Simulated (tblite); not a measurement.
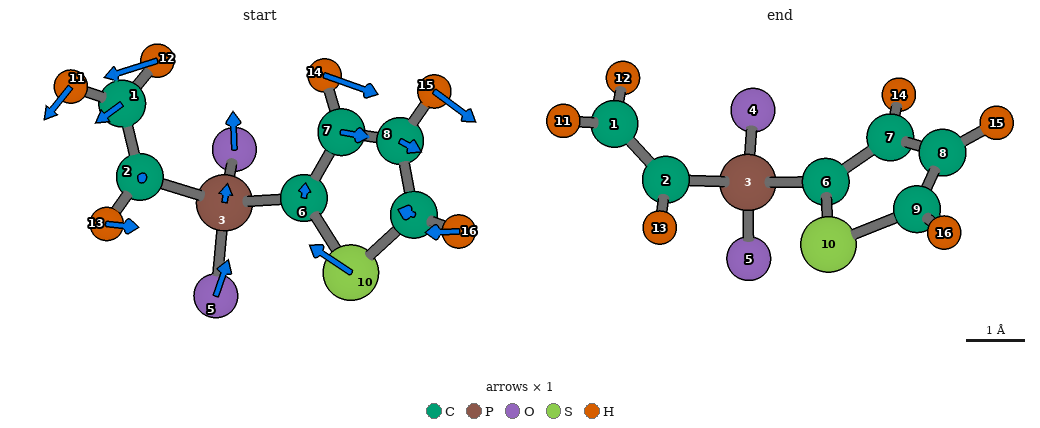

The structure of C$_{6}$H$_{6}$O$_{2}$PS (charge −1) before (left) and after (right) a relaxation, at one scale. The blue arrows give the displacements, at their true length.

A ball-and-stick model, seen at a tilt.

Level of theory: tblite 0.8.0, GFN2-xTB geometry optimisation, gas phase. 

### Summarise the run.

Over 150 geometry steps the energy falls by 122.9 kJ/mol. The atom that moves furthest after the best rigid fit is H14 (1.22 Å). Largest moves by element: H 1.22 Å, S 1.02 Å, O 0.76 Å, C 0.61 Å, P 0.36 Å. Near-neighbour distances that change, for instance: P3–O5 1.688 → 1.490 Å, C9–S10 1.661 → 1.726 Å, C7–C8 1.358 → 1.414 Å, P3–C6 1.793 → 1.843 Å. Bond angles that change, for instance: C2–P3–C6 106.0° → 97.6°, O4–P3–O5 111.9° → 119.9°, S10–C9–H16 127.0° → 119.7°. Groups turn about P3–C6 by about 50°, C2–P3 by about 35°. Cost: 1.1 s on 1 thread of Arm Neoverse V2, on a shared host.
